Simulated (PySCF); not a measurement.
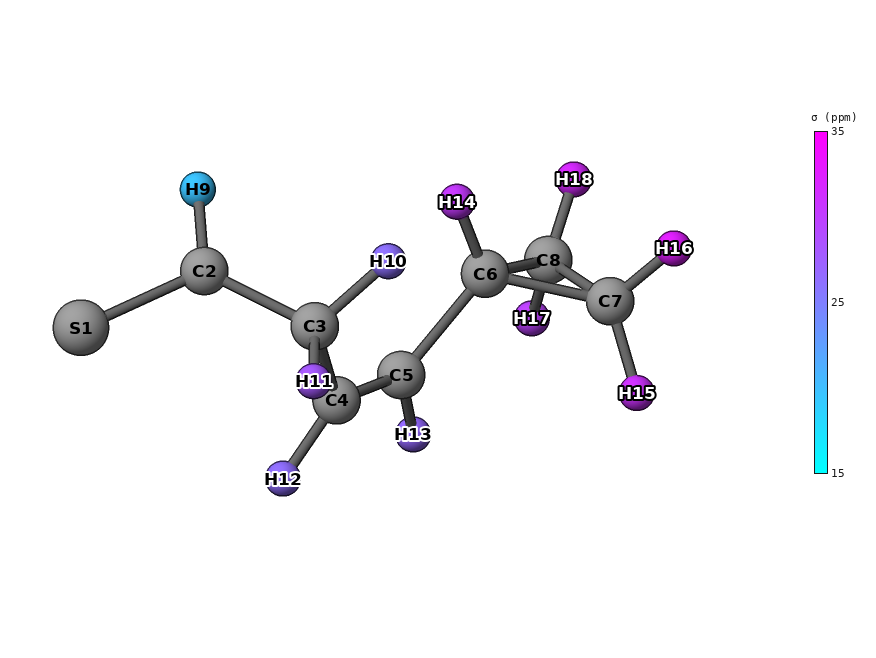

Atoms are coloured by their isotropic NMR shieldings (H only, the others grey). Geometry: a frame of a GFN2-xTB molecular-dynamics simulation, not a minimum. Level of theory: GIAO PBE0/pcSseg-1 NMR shielding, non-relativistic, gas phase (PySCF 2.14.0).

List the isotropic NMR shieldings of the H atoms.

```
atom  σ (ppm)
  H9    19.73
 H10    26.10
 H11    28.01
 H12    26.31
 H13    26.70
 H14    30.46
 H15    31.06
 H16    32.57
 H17    29.81
 H18    31.71
```

The PBE0/pcSseg-1 NMR shielding run behind this (18 atoms in its input) took 29 s (wall time) on one thread (processor not recorded).
